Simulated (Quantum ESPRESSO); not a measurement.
## YCo4B: which magnetic order is lowest

A self-consistent run ends on one state, which hangs on the start. Several orders of YCo4B are started in Quantum ESPRESSO and their energies compared.

Calculated with Quantum ESPRESSO 7.5; PBEsol; plane waves with GBRV 1.5 PBEsol potentials, no spin-orbit coupling.

## (1) Set-up

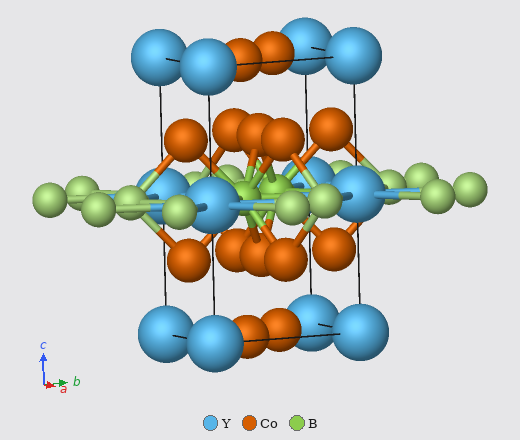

Start, viewed slightly off an axis; yttrium blue, cobalt orange, boron green. Some periodic images of atoms are drawn too.

The cell comes from the Crystallography Open Database.

## (2) Run 1, typed as ferro ++++++++

The signs are those of the starting moments on the seeded atoms, the atoms that are given a moment.

pw.in

```
&CONTROL
  calculation = 'scf'
  prefix = 'pwscf'
  outdir = './tmp'
  pseudo_dir = './pseudo'
  disk_io = 'nowf'
/
&SYSTEM
  ibrav = 0
  nat = 12
  ntyp = 3
  ecutwfc = 40
  ecutrho = 280
  nbnd = 109
  occupations = 'smearing'
  smearing = 'fd'
  degauss = 0.00734986
  nspin = 2
  starting_magnetization(1) = 0
  starting_magnetization(2) = 0.1176
  starting_magnetization(3) = 0
/
&ELECTRONS
  conv_thr = 2.4d-08
  electron_maxstep = 150
  mixing_beta = 0.3
/
ATOMIC_SPECIES
Y      88.9058 y_pbesol_v1.4.uspp.F.UPF
Co     58.9332 co_pbesol_v1.2.uspp.F.UPF
B      10.8100 b_pbesol_v1.4.uspp.F.UPF
CELL_PARAMETERS angstrom
   5.0200000000    0.0000000000    0.0000000000
  -2.5100000000    4.3474475270    0.0000000000
   0.0000000000    0.0000000000    6.8930000000
ATOMIC_POSITIONS crystal
Y       0.0000000000    0.0000000000    0.5000000000
Y       0.0000000000    0.0000000000    0.0000000000
Co      0.3333333333    0.6666666667    0.0000000000
Co      0.6666666667    0.3333333333    0.0000000000
Co      0.5000000000    0.0000000000    0.2830000000
Co      0.5000000000    0.5000000000    0.2830000000
Co      0.0000000000    0.5000000000    0.2830000000
Co      0.0000000000    0.5000000000    0.7170000000
Co      0.5000000000    0.5000000000    0.7170000000
Co      0.5000000000    0.0000000000    0.7170000000
B       0.3333333333    0.6666666667    0.5000000000
B       0.6666666667    0.3333333333    0.5000000000
K_POINTS automatic
6 6 6 0 0 0
```

Command:

```bash
$ OMP_NUM_THREADS=1 mpirun -n 4 pw.x -nk 4 -in pw.in > pw.out
```

The log of the run:

```text
Program PWSCF v.7.5 starts

     Message from routine setup:
     using ibrav=0 with symmetry is DISCOURAGED, use correct ibrav instead

     K-points division:     npool     =       4
     Subspace diagonalization in iterative solution of the eigenvalue problem:

     G-vector sticks info
     --------------------
     sticks:   dense  smooth     PW     G-vecs:    dense   smooth      PW
     Sum        1735    1003    295                80259    34739    5495

     Using Slab Decomposition

     bravais-lattice index     =            0
     lattice parameter (alat)  =       9.4864  a.u.
     unit-cell volume          =    1015.1797 (a.u.)^3
     number of atoms/cell      =           12
     number of atomic types    =            3
     number of electrons       =       164.00
     number of Kohn-Sham states=          109
     kinetic-energy cutoff     =      40.0000  Ry
     charge density cutoff     =     280.0000  Ry
     scf convergence threshold =      2.4E-08
     mixing beta               =       0.3000
     number of iterations used =            8  plain     mixing
     Exchange-correlation= SLA  PW   PSX  PSC
                           (   1   4  10   8   0   0   0)

     celldm(1)=   9.486425  celldm(2)=   0.000000  celldm(3)=   0.000000
     celldm(4)=   0.000000  celldm(5)=   0.000000  celldm(6)=   0.000000

     crystal axes: (cart. coord. in units of alat)
               a(1) = (   1.000000   0.000000   0.000000 )
               a(2) = (  -0.500000   0.866025   0.000000 )
               a(3) = (   0.000000   0.000000   1.373108 )

     reciprocal axes: (cart. coord. in units 2 pi/alat)
               b(1) = (  1.000000  0.577350 -0.000000 )
               b(2) = (  0.000000  1.154701  0.000000 )
               b(3) = (  0.000000 -0.000000  0.728275 )

     PseudoPot. # 1 for Y  read from file:
     y_pbesol_v1.4.uspp.F.UPF
     Pseudo is Ultrasoft + core correction, Zval = 11.0
     Generated by new atomic code, or converted to UPF format
     Using radial grid of  885 points,  6 beta functions with:
                l(1) =   0
                l(2) =   0
                l(3) =   1
                l(4) =   1
                l(5) =   2
                l(6) =   2
     Q(r) pseudized with  8 coefficients,  rinner =    1.200   1.200   1.200
                                                       1.200   1.200

     PseudoPot. # 2 for Co read from file:
     co_pbesol_v1.2.uspp.F.UPF
     Pseudo is Ultrasoft + core correction, Zval = 17.0
     Generated by new atomic code, or converted to UPF format
     Using radial grid of  863 points,  6 beta functions with:
                l(1) =   0
                l(2) =   0
                l(3) =   1
                l(4) =   1
                l(5) =   2
                l(6) =   2
     Q(r) pseudized with  8 coefficients,  rinner =    1.200   1.200   1.200
                                                       1.200   1.200

     PseudoPot. # 3 for B  read from file:
     b_pbesol_v1.4.uspp.F.UPF
     Pseudo is Ultrasoft + core correction, Zval =  3.0
     Generated by new atomic code, or converted to UPF format
     Using radial grid of  781 points,  4 beta functions with:
                l(1) =   0
                l(2) =   0
                l(3) =   1
                l(4) =   1
     Q(r) pseudized with  8 coefficients,  rinner =    1.100   1.100   1.100

     atomic species   valence    mass     pseudopotential
     Y                11.00    88.90580     Y ( 1.00)
     Co               17.00    58.93320     Co( 1.00)
     B                 3.00    10.81000     B ( 1.00)

     Starting magnetic structure
     atomic species   magnetization
     Y               0.000
     Co              0.118
     B               0.000

     24 Sym. Ops., with inversion, found

   Cartesian axes

     site n.     atom                  positions (alat units)
         1        Y      tau(   1) = (   0.0000000   0.0000000   0.6865538  )
         2        Y      tau(   2) = (   0.0000000   0.0000000   0.0000000  )
         3        Co     tau(   3) = (  -0.0000000   0.5773503   0.0000000  )
         4        Co     tau(   4) = (   0.5000000   0.2886751   0.0000000  )
         5        Co     tau(   5) = (   0.5000000   0.0000000   0.3885894  )
         6        Co     tau(   6) = (   0.2500000   0.4330127   0.3885894  )
         7        Co     tau(   7) = (  -0.2500000   0.4330127   0.3885894  )
         8        Co     tau(   8) = (  -0.2500000   0.4330127   0.9845181  )
         9        Co     tau(   9) = (   0.2500000   0.4330127   0.9845181  )
        10        Co     tau(  10) = (   0.5000000   0.0000000   0.9845181  )
        11        B      tau(  11) = (  -0.0000000   0.5773503   0.6865538  )
        12        B      tau(  12) = (   0.5000000   0.2886751   0.6865538  )

     number of k points=    28  Fermi-Dirac smearing, width (Ry)=  0.0073
                       cart. coord. in units 2pi/alat
        k(    1) = (   0.0000000   0.0000000   0.0000000), wk =   0.0046296
        k(    2) = (   0.0000000   0.0000000   0.1213792), wk =   0.0092593
        k(    3) = (   0.0000000   0.0000000   0.2427584), wk =   0.0092593
        k(    4) = (   0.0000000   0.0000000  -0.3641375), wk =   0.0046296
        k(    5) = (   0.0000000   0.1924501   0.0000000), wk =   0.0277778
        [... 23 further k-points ...]

     Dense  grid:    80259 G-vectors     FFT dimensions: (  54,  54,  72)

     Smooth grid:    34739 G-vectors     FFT dimensions: (  40,  40,  54)

     Check: negative core charge=   -0.000037
     Generating pointlists ...
     new r_m :   0.2382 (alat units)  2.2593 (a.u.) for type    1
     new r_m :   0.1711 (alat units)  1.6234 (a.u.) for type    2
     new r_m :   0.1711 (alat units)  1.6234 (a.u.) for type    3

     Initial potential from superposition of free atoms

     starting charge     155.9911, renormalised to     164.0000
     Starting wfcs are  138 randomized atomic wfcs

     Self-consistent Calculation

     iteration #  1     ecut=    40.00 Ry     beta= 0.30
     Davidson diagonalization with overlap
     ethr =  1.00E-02,  avg # of iterations =  2.8

     total energy              =   -2548.44853862 Ry
     estimated scf accuracy    <     108.59927031 Ry

     total magnetization       =     7.99 Bohr mag/cell
     absolute magnetization    =     8.98 Bohr mag/cell

     iteration #  2     ecut=    40.00 Ry     beta= 0.30
     Davidson diagonalization with overlap
     ethr =  1.00E-02,  avg # of iterations =  3.3

     total energy              =   -2578.27933956 Ry
     estimated scf accuracy    <      86.75867397 Ry

     total magnetization       =     1.24 Bohr mag/cell
     absolute magnetization    =     1.39 Bohr mag/cell

     iteration #  3     ecut=    40.00 Ry     beta= 0.30
     Davidson diagonalization with overlap
     ethr =  1.00E-02,  avg # of iterations =  2.0

     total energy              =   -2584.83649375 Ry
     estimated scf accuracy    <      25.99864813 Ry

     total magnetization       =     7.43 Bohr mag/cell
     absolute magnetization    =     8.19 Bohr mag/cell

     [... further iterations left out ...]

     iteration # 16     ecut=    40.00 Ry     beta= 0.30
     Davidson diagonalization with overlap
     ethr =  8.23E-09,  avg # of iterations =  2.0

     total energy              =   -2584.47436959 Ry
     estimated scf accuracy    <       0.00000392 Ry

     total magnetization       =     7.62 Bohr mag/cell
     absolute magnetization    =     9.73 Bohr mag/cell

     iteration # 17     ecut=    40.00 Ry     beta= 0.30
     Davidson diagonalization with overlap
     ethr =  2.39E-09,  avg # of iterations =  2.0

     total energy              =   -2584.47437089 Ry
     estimated scf accuracy    <       0.00000152 Ry

     total magnetization       =     7.61 Bohr mag/cell
     absolute magnetization    =     9.72 Bohr mag/cell

     iteration # 18     ecut=    40.00 Ry     beta= 0.30
     Davidson diagonalization with overlap
     ethr =  9.28E-10,  avg # of iterations =  1.6

     total energy              =   -2584.47437112 Ry
     estimated scf accuracy    <       0.00000006 Ry

     total magnetization       =     7.61 Bohr mag/cell
     absolute magnetization    =     9.71 Bohr mag/cell

     iteration # 19     ecut=    40.00 Ry     beta= 0.30
     Davidson diagonalization with overlap
     ethr =  3.51E-11,  avg # of iterations =  3.6

     Magnetic moment per site  (integrated on atomic sphere of radius R)
     atom   1 (R=0.238)  charge=  8.7042  magn= -0.1258
     atom   2 (R=0.238)  charge=  8.6291  magn= -0.1252
     atom   3 (R=0.171)  charge= 14.5970  magn=  1.6209
     atom   4 (R=0.171)  charge= 14.5970  magn=  1.6209
     atom   5 (R=0.171)  charge= 14.6520  magn=  0.8664
     atom   6 (R=0.171)  charge= 14.6520  magn=  0.8664
     atom   7 (R=0.171)  charge= 14.6520  magn=  0.8664
     atom   8 (R=0.171)  charge= 14.6520  magn=  0.8664
     atom   9 (R=0.171)  charge= 14.6520  magn=  0.8664
     atom  10 (R=0.171)  charge= 14.6520  magn=  0.8664
     atom  11 (R=0.171)  charge=  1.9331  magn= -0.0558
     atom  12 (R=0.171)  charge=  1.9331  magn= -0.0558

     End of self-consistent calculation

     [... lines left out ...]
     the Fermi energy is    15.5784 ev

!    total energy              =   -2584.47437118 Ry
     estimated scf accuracy    <          5.6E-09 Ry
     smearing contrib. (-TS)   =      -0.03402368 Ry
     internal energy E=F+TS    =   -2584.44034749 Ry

     The total energy is F=E-TS. E is the sum of the following terms:
     one-electron contribution =   -1632.13317768 Ry
     hartree contribution      =     905.45611906 Ry
     xc contribution           =    -318.92159329 Ry
     ewald contribution        =   -1538.84169558 Ry

     total magnetization       =     7.61 Bohr mag/cell
     absolute magnetization    =     9.71 Bohr mag/cell

     convergence has been achieved in  19 iterations

=------------------------------------------------------------------------------=
   JOB DONE.
=------------------------------------------------------------------------------=
```

Run time: 4.6 min. Hardware: 4 MPI ranks of Intel Xeon Platinum 8259CL at 2.50GHz (Skylake/Cascade Lake), shared host; peak memory 1.1 GiB.

Spin moment in the atom's sphere by atom:

| atom | spin moment in the atom's sphere (μB) |
| --- | --- |
| Y1 | -0.13 |
| Y2 | -0.13 |
| Co3 | 1.62 |
| Co4 | 1.62 |
| Co5 | 0.87 |
| Co6 | 0.87 |
| Co7 | 0.87 |
| Co8 | 0.87 |
| Co9 | 0.87 |
| Co10 | 0.87 |
| B11 | -0.06 |
| B12 | -0.06 |

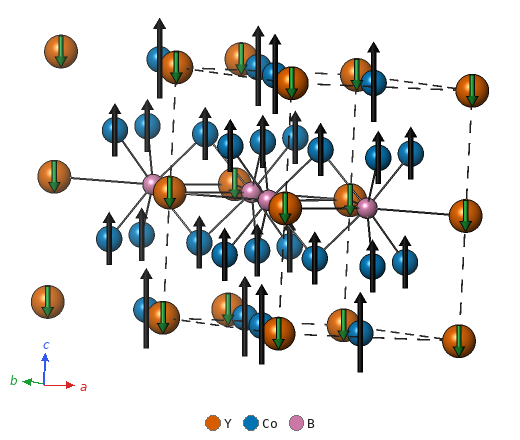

Spin moment in the atom's sphere as arrows, the longest 1.62 μB. Up and down stand for the sign. Arrows give size and sign along the axis of quantisation, drawn up and down the page. Each arrow also spans its atom, so small moments look longer than they are. The two directions have two colours. 1×2×1 cells are drawn. Some periodic images of atoms are drawn too.

This step gave:

```
smearing term TS       : 0.4629 eV
magnetization          : 7.612 μB
absolute magnetization : 9.71 μB
final state            : ferromagnetic
```

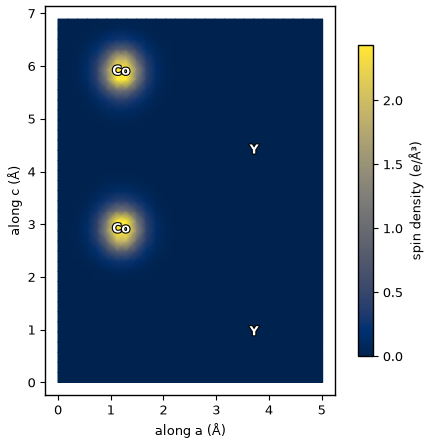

Spin density in the ac plane at fractional y = 0.000, with atoms of Y and Co within 0.2 Å of it. The map starts off the cell's origin, so that atoms lie inside it.

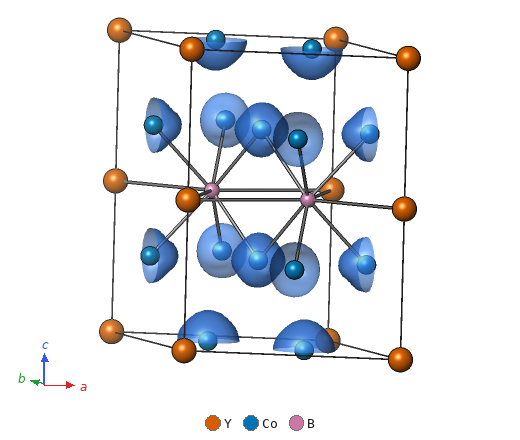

Surface of spin density = 0.24 e/Å³, which holds about 70 % of the integral of its size.

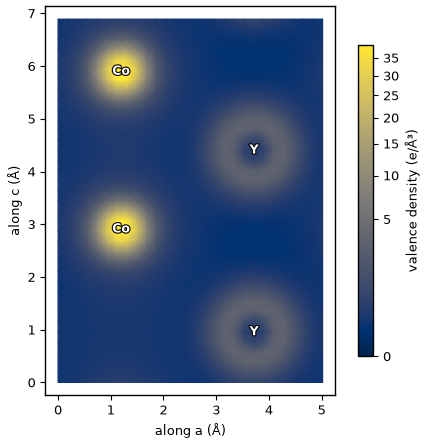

Valence density in the ac plane at fractional y = 0.000, with atoms of Y and Co within 0.2 Å of it. It is the smooth field of the valence electrons, not physical close to the nuclei. The map starts off the cell's origin, so that atoms lie inside it. The colour scale is stretched toward low values.

[end of part 1 of 2]

[Logs and program files are shortened in this print: banners, set-up blocks, solver, clock and traceback lines can be left out without a mark of their own.]

[Logs are printed without paths, hosts, clocks, repeated set-up lines and the standing remarks that a program may print on its own settings, such as how far it seeks lower states.]

[Hosts, paths, dates, database ids (printed as entryN), source tags and the programs' standing remarks are cut or masked in the printed files.]

[Where a cell is said to come from a database of computed structures, the database is the Materials Project.]
